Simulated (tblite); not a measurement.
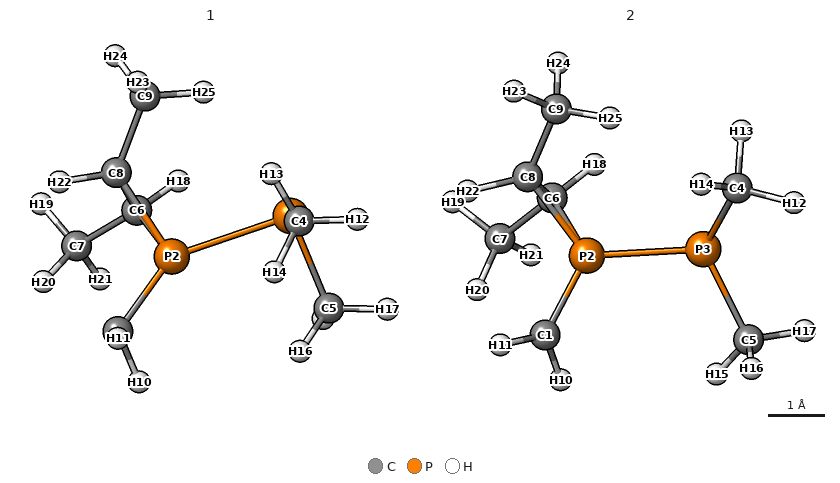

Two geometries of C7H16P2, drawn at one scale. One is the start of a relaxation, the other its converged end. The picture is a ball-and-stick view, seen at a tilt.

Method: GFN2-xTB geometry optimisation, gas phase (tblite 0.8.0). 

Question: Which geometry has the lower energy?

Answer: Structure 1 is the relaxed one. Over 189 geometry steps the energy falls by 55.0 kcal/mol. H13 moves most after the best rigid fit: 1.75 Å. Largest moves by element: H 1.75 Å, C 0.81 Å, P 0.62 Å. Some distances before and after: P2–P3 2.123 → 2.274 Å, C1–P2 1.630 → 1.731 Å, C9–H23 1.137 → 1.089 Å, P2–C8 1.784 → 1.830 Å. Bond angles that change, for instance: P2–P3–C4 116.8° → 94.9°, C1–P2–P3 120.0° → 141.3°, P2–P3–C5 112.9° → 93.3°. Among other motions, torsion angles change about C8–C9 by about 40°. Cost: 3.3 s on 1 thread of Arm Neoverse N1 (shared host).
